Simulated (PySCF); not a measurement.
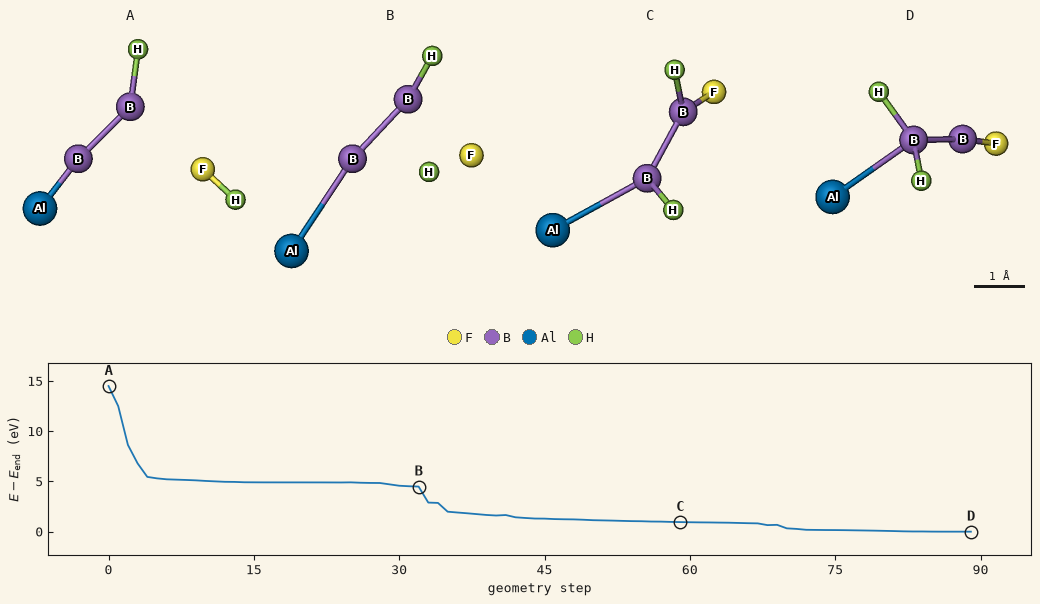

Frames of a relaxation of AlB2H2F, marked on the history of the run. A ball-and-stick model, seen at a tilt.

It is one of the separated reactants of a reaction.

Method: RKS PBE-D4/def2-SVP, density fitting in PySCF 2.14.0. 

### Describe the path.

The relaxation stopped without meeting its thresholds, so the last structure isn't shown to be converged. The atom that moves furthest after the best rigid fit is an H atom (2.38 Å). Largest moves by element: H 2.38 Å, F 1.91 Å, B 1.44 Å, Al 0.35 Å. Near-neighbour distances that change, for instance: F–H 0.910 → 3.595 Å, B–H 3.317 → 1.228 Å, B–H 2.557 → 1.228 Å, B–H 1.187 → 2.394 Å. New bonds form, among them: B–F (1.95 → 1.30 Å), B–H (2.56 → 1.23 Å), B–H (3.32 → 1.23 Å). Bonds break, among them: B–H (1.19 → 2.39 Å), F–H (0.91 → 3.60 Å). Bond angles that change, for instance: B–B–Al 172.7° → 103.0°. After 89 geometry steps the energy has fallen by 14.508 eV. From step 0 to 32: an H atom moves most (1.54 Å), energy −10.014 eV. From step 32 to 59: an H atom moves most (1.26 Å), energy −3.539 eV. From step 59 to 89: an H atom moves most (1.44 Å), energy −0.955 eV.

Timing: the PySCF run behind this (6 atoms in its input) lasted 8.3 min of wall time on 2 threads of AMD EPYC 7B13. The host was shared with other jobs.
